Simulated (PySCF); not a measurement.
**Geometry relaxation, with input and output: CH₄FGeO₂**

- system: CH₄FGeO₂, multiplicity 2, SMILES [O][C](O)(F)[GeH3]
- method: PBE0-D3(BJ)/def2-SVP geometry optimisation, gas phase (PySCF 2.14.0)

The run did not end well.

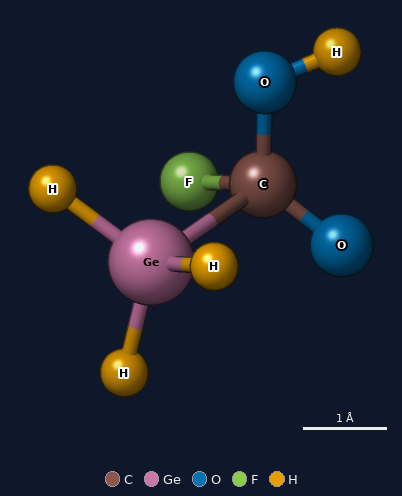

**Figure 1.** The input geometry (ball-and-stick view, seen at a tilt). Sticks mark near contacts. Bond lengths as drawn: C–F 1.41 Å, C–Ge 2.17 Å, C–O 1.22 to 1.33 Å, Ge–H 1.49 to 1.50 Å and H–O 0.96 Å.

**The input**
```
{"job": {"xc": "PBE0", "basis": "def2-SVP", "d3": "d3bj", "grid": 2, "kind": "geom", "shake": 0.01}, "charge": 0, "multiplicity": 2}
C      0.313001    -0.168031    -0.855228
Ge    -0.795162     0.119787     0.991112
O      1.534915     0.185814    -0.474941
F     -0.210010     0.958604    -1.530737
O     -0.014204    -1.262145    -1.279543
H     -2.241022    -0.002190     0.667683
H     -0.422397     1.472553     1.519372
H     -0.304736    -0.965906     1.880990
H      2.183863    -0.361633    -0.927257
```

The first line tells a small driver script what to run in PySCF; the rest is the geometry in Å.

Launch command:
```bash
OMP_NUM_THREADS=1 python <driver script> task.json out
```

**Log**
```
step   0  E = -2366.69739416  max force = 0.029785
step   1  E = -2366.70512124  max force = 0.014146
step   2  E = -2366.70594913  max force = 0.004221
step   3  E = -2366.70690165  max force = 0.008584
step   4  E = -2366.70719273  max force = 0.008027
step   5  E = -2366.70742548  max force = 0.005250
step   6  E = -2366.70767653  max force = 0.008554
step   7  E = -2366.71096103  max force = 0.070281
step   8  E = -2366.65049531  max force = 0.302194
step   9  E = -2366.70247206  max force = 0.139776
step  10  E = -2366.71084095  max force = 0.099945
step  11  E = -2366.71803156  max force = 0.054569
step  12  E = -2366.72239251  max force = 0.013324
step  13  E = -2366.72470680  max force = 0.007115
step  14  E = -2366.72615111  max force = 0.014862
step  15  E = -2366.72644443  max force = 0.004384
step  16  E = -2366.72705951  max force = 0.002513
step  17  E = -2366.72712510  max force = 0.000874
step  18  E = -2366.72714654  max force = 0.000422
step  19  E = -2366.72715824  max force = 0.000653
step  20  E = -2366.72717698  max force = 0.000933
step  21  E = -2366.72721836  max force = 0.000889
step  22  E = -2366.72730768  max force = 0.001956
step  23  E = -2366.72745040  max force = 0.004872
step  24  E = -2366.72613636  max force = 0.020881
step  25  E = -2366.72752618  max force = 0.009032
step  26  E = -2366.72802123  max force = 0.003936
step  27  E = -2366.72817197  max force = 0.003002
step  28  E = -2366.72822145  max force = 0.002000
step  29  E = -2366.72830091  max force = 0.002967
step  30  E = -2366.72838432  max force = 0.003084
step  31  E = -2366.72840465  max force = 0.004755
step  32  E = -2366.72848887  max force = 0.000723
step  33  E = -2366.72853148  max force = 0.000981
step  34  E = -2366.72854426  max force = 0.002138
step  35  E = -2366.72860319  max force = 0.002824
step  36  E = -2366.72870204  max force = 0.006777
step  37  E = -2366.72890366  max force = 0.009353
step  38  E = -2366.72821055  max force = 0.021520
step  39  E = -2366.72937836  max force = 0.009912
step  40  E = -2366.72977483  max force = 0.016171
step  41  E = -2366.73019105  max force = 0.007573
step  42  E = -2366.72978470  max force = 0.017522
step  43  E = -2366.73092555  max force = 0.001597
step  44  E = -2366.73114153  max force = 0.004339
step  45  E = -2366.73124723  max force = 0.005469
optimisation not converged
```

**Trajectory as extended XYZ (Å, eV, eV/Å), 11 of the 46 frames kept, from step=0 to step=45**
```
9
Properties=species:S:1:pos:R:3:forces:R:3 step=0 energy=-64401.11639
C     0.3130   -0.1680   -0.8552   -1.0784   1.4409  -0.9060
Ge   -0.7952    0.1198    0.9911    0.1563  -0.0524  -0.3005
O     1.5349    0.1858   -0.4749    1.5316   0.3467   0.6139
F    -0.2100    0.9586   -1.5307   -0.2403  -0.1933   0.2348
O    -0.0142   -1.2622   -1.2795   -0.1884  -1.0543   0.0151
H    -2.2410   -0.0022    0.6677   -0.8316  -0.0697  -0.2480
H    -0.4224    1.4726    1.5194    0.2077   0.6163   0.0960
H    -0.3047   -0.9659    1.8810    0.3009  -0.6998   0.5221
H     2.1839   -0.3616   -0.9273    0.1422  -0.3345  -0.0274
9
Properties=species:S:1:pos:R:3:forces:R:3 step=4 energy=-64401.38302
C     0.3179   -0.0470   -0.9769    0.0216   0.4128  -0.3573
Ge   -0.7730    0.0942    0.9880   -0.0620   0.0298   0.0368
O     1.6095    0.2687   -0.6928   -0.0548  -0.0772   0.0261
F    -0.2102    1.0486   -1.6045    0.0575  -0.2559   0.2115
O    -0.0678   -1.1770   -1.2694   -0.0109  -0.0852   0.0431
H    -2.2646   -0.0686    0.6860   -0.0078  -0.0109  -0.0049
H    -0.4254    1.4786    1.5568    0.0019   0.0238   0.0203
H    -0.2028   -1.0479    1.8366    0.0170  -0.0173   0.0133
H     2.0603   -0.5710   -0.5325    0.0375  -0.0199   0.0111
9
Properties=species:S:1:pos:R:3:forces:R:3 step=9 energy=-64401.25456
C     0.4793   -0.0275   -1.4331    2.2226  -7.1876   2.2074
Ge   -0.8468    0.2052    1.2244   -0.0639   0.1536   0.8286
O     1.7202    0.1471   -1.0915    1.8046   0.6543   0.5522
F    -0.0720    0.9952   -1.6965   -3.2928   6.8093  -2.3882
O    -0.0597   -1.0965   -1.3786   -0.4826  -0.4234  -0.4197
H    -2.2988   -0.2116    0.9068    0.0711   0.0498   0.0261
H    -0.7836    1.5348    2.0610   -0.0815  -0.3345  -0.1945
H    -0.1033   -0.9230    2.0055   -0.1264   0.1580  -0.1504
H     2.0087   -0.6450   -0.6066   -0.0510   0.1204  -0.4615
9
Properties=species:S:1:pos:R:3:forces:R:3 step=14 energy=-64401.89890
C     0.5479   -0.1220   -1.5080   -0.1165   0.7643  -0.0527
Ge   -0.9233    0.2506    1.4114   -0.0750  -0.0064   0.1721
O     1.7799    0.1734   -1.1434    0.0784  -0.0050   0.0441
F    -0.0469    1.0085   -1.8778    0.2081  -0.4236   0.0083
O     0.0102   -1.1745   -1.5150   -0.1056  -0.3269  -0.0535
H    -2.3561   -0.1252    0.9913    0.0097   0.0091  -0.0257
H    -0.9136    1.5231    2.2834    0.0048   0.0101  -0.0032
H    -0.2464   -0.9199    2.1573    0.0139   0.0015  -0.0180
H     2.1921   -0.6356   -0.8080   -0.0177  -0.0230  -0.0714
9
Properties=species:S:1:pos:R:3:forces:R:3 step=18 energy=-64401.92599
C     0.5908   -0.1288   -1.6228    0.0172  -0.0217  -0.0007
Ge   -0.9824    0.2961    1.5889    0.0007  -0.0120  -0.0052
O     1.8275    0.1639   -1.2635   -0.0047   0.0093   0.0091
F     0.0023    0.9785   -2.0198   -0.0017   0.0136  -0.0215
O     0.0591   -1.1891   -1.6117   -0.0124   0.0076   0.0211
H    -2.3791   -0.1095    1.0848   -0.0007   0.0035  -0.0015
H    -1.0502    1.5145    2.5307    0.0004  -0.0016   0.0060
H    -0.2631   -0.8896    2.2642    0.0008   0.0008   0.0034
H     2.2390   -0.6573   -0.9595    0.0005   0.0005  -0.0107
9
Properties=species:S:1:pos:R:3:forces:R:3 step=22 energy=-64401.93037
C     0.5655   -0.1196   -1.7476    0.1006   0.0937   0.0029
Ge   -0.9542    0.3066    1.7660    0.0301   0.0141   0.0201
O     1.8248    0.1840   -1.4905    0.0147  -0.0397   0.0041
F     0.0148    0.9114   -2.3521   -0.0696  -0.0693   0.0067
O    -0.0076   -1.1271   -1.4971   -0.0647   0.0200   0.0068
H    -2.3333   -0.0524    1.1848    0.0039  -0.0136  -0.0023
H    -1.0662    1.3894    2.8601   -0.0070   0.0044  -0.0214
H    -0.2188   -0.9327    2.3162   -0.0112  -0.0159  -0.0303
H     2.2189   -0.5810   -1.0484    0.0032   0.0064   0.0135
9
Properties=species:S:1:pos:R:3:forces:R:3 step=27 energy=-64401.95389
C     0.4109   -0.0960   -1.8036    0.1544   0.0995  -0.0434
Ge   -0.7544    0.2810    1.8771    0.0023  -0.0304   0.0028
O     1.7019    0.1738   -1.7668    0.0044  -0.0091   0.0107
F    -0.1118    0.5462   -2.8263   -0.0660  -0.1054   0.0836
O    -0.2088   -0.7840   -1.0612   -0.1025   0.0071  -0.0742
H    -2.1473    0.1004    1.2483    0.0027   0.0230   0.0033
H    -0.8241    1.1336    3.1641   -0.0068  -0.0010   0.0090
H    -0.0954   -1.0834    2.1643    0.0137   0.0139   0.0031
H     2.0729   -0.2931   -1.0046   -0.0022   0.0024   0.0052
9
Properties=species:S:1:pos:R:3:forces:R:3 step=32 energy=-64401.96251
C     0.3290   -0.1323   -1.8871   -0.0001   0.0089  -0.0162
Ge   -0.6386    0.3039    2.0081    0.0095   0.0079  -0.0024
O     1.6128    0.1708   -1.8944   -0.0354   0.0030  -0.0015
F    -0.1987    0.2535   -3.0278    0.0372  -0.0083   0.0173
O    -0.2924   -0.6606   -1.0246   -0.0108  -0.0013  -0.0063
H    -2.0212    0.2581    1.3365    0.0002  -0.0086  -0.0020
H    -0.7170    0.9938    3.3890    0.0078  -0.0016   0.0041
H    -0.0099   -1.0973    2.1360   -0.0091  -0.0037   0.0004
H     1.9799   -0.1112   -1.0443    0.0009   0.0038   0.0066
9
Properties=species:S:1:pos:R:3:forces:R:3 step=36 energy=-64401.96832
C     0.3072   -0.1350   -1.9221   -0.0781  -0.2502   0.3001
Ge   -0.5819    0.2683    1.9984    0.0023  -0.0390  -0.0008
O     1.5605    0.2511   -1.8036    0.0551   0.1112   0.0047
F    -0.1274    0.1815   -3.1125   -0.0140   0.1287  -0.3485
O    -0.3636   -0.6925   -1.1152    0.0023   0.0410   0.0719
H    -1.9760    0.2662    1.3497   -0.0029   0.0246   0.0018
H    -0.6000    0.9602    3.3810    0.0013   0.0042  -0.0233
H    -0.0155   -1.1600    2.1171    0.0161  -0.0023  -0.0029
H     1.8406    0.0388   -0.9014    0.0179  -0.0182  -0.0029
9
Properties=species:S:1:pos:R:3:forces:R:3 step=40 energy=-64401.99751
C     0.3509   -0.1341   -1.9861   -0.6759   0.4175   0.4019
Ge   -0.4778    0.0689    1.9162    0.0269  -0.1729  -0.1687
O     1.3024    0.5908   -1.4074   -0.1663  -0.4293  -0.8315
F     0.4400   -0.0543   -3.3071    0.3484  -0.0023   0.6987
O    -0.5354   -0.7172   -1.4373    0.5699   0.0454  -0.3139
H    -1.9067    0.2256    1.3725    0.0281   0.0105   0.0199
H    -0.2346    0.8862    3.1927    0.0105   0.0569   0.0837
H    -0.0678   -1.4095    2.0956   -0.0363   0.0960  -0.0176
H     1.1727    0.5221   -0.4478   -0.1051  -0.0218   0.1275
9
Properties=species:S:1:pos:R:3:forces:R:3 step=45 energy=-64402.03757
C     0.3705   -0.1219   -1.9579   -0.0665  -0.0743  -0.0844
Ge   -0.4758    0.0143    1.8754    0.0113   0.0277  -0.0935
O     1.2360    0.6618   -1.3482   -0.0678  -0.0322  -0.0160
F     0.6726   -0.1808   -3.2437    0.0117   0.0725   0.2812
O    -0.5502   -0.7077   -1.4850    0.0958   0.0543  -0.0050
H    -1.9071    0.2315    1.3643   -0.0009  -0.0052   0.0076
H    -0.1665    0.8572    3.1272    0.0066  -0.0151   0.0159
H    -0.1192   -1.4690    2.0630   -0.0045   0.0045  -0.0058
H     0.9836    0.6931   -0.4037    0.0143  -0.0321  -0.1000
```

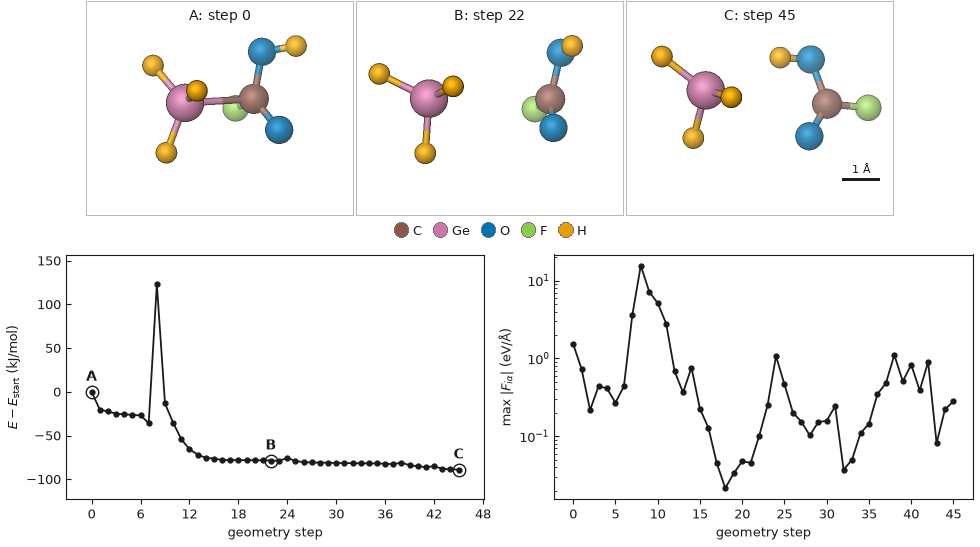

**Figure 2.** Frames of the relaxation (ball-and-stick view, seen at a tilt) above the curves, on which the letters mark them (steps are counted from 0).

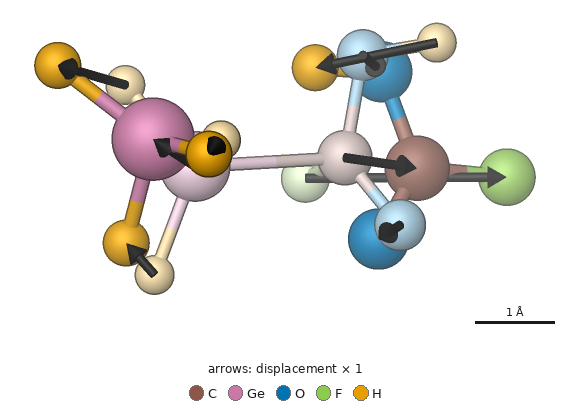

**Figure 3.** Start (faint) and end (solid) with the displacements as black arrows, at true length (ball-and-stick view, seen at a tilt). The two geometries are laid on each other by the best rigid fit. The relaxation stopped without meeting its thresholds, so the last structure isn't shown to be converged. The atom that moves furthest after the best rigid fit is F4 (2.57 Å). By element the largest moves are F 2.57 Å, H 1.61 Å, C 1.07 Å, Ge 0.77 Å, O 0.76 Å. Among the contacts that change: C1–Ge2 2.173 → 3.928 Å, C1–F4 1.414 → 1.322 Å, Ge2–H6 1.487 → 1.535 Å, Ge2–H7 1.499 → 1.541 Å. Bonds break: C1–Ge2 (2.17 → 3.93 Å). Among the angles that change: F4–C1–O5 116.7° → 122.8°, O3–C1–F4 105.4° → 109.1°, C1–O3–H9 109.5° → 107.2°. After 45 geometry steps the energy has fallen by 88.9 kJ/mol. The largest force component goes from 1.5 to 0.28 eV/Å. (Atoms are counted from 1 in the order of the input.)

**Outcome**

- outcome: not converged
- total energy: −2366.731247 hartree
- ⟨S²⟩: 0.752
- dipole moment: 2.24 D
- point group: C1
- hardware: 1 CPU thread, shared host
- wall time: 7.3 min
- peak memory: 0.6 GiB

The run did not converge. At least one of its steps failed, so the values that rest on that step are not results.

Hardware used: one thread of Arm Neoverse V1. The machine was shared with other jobs.
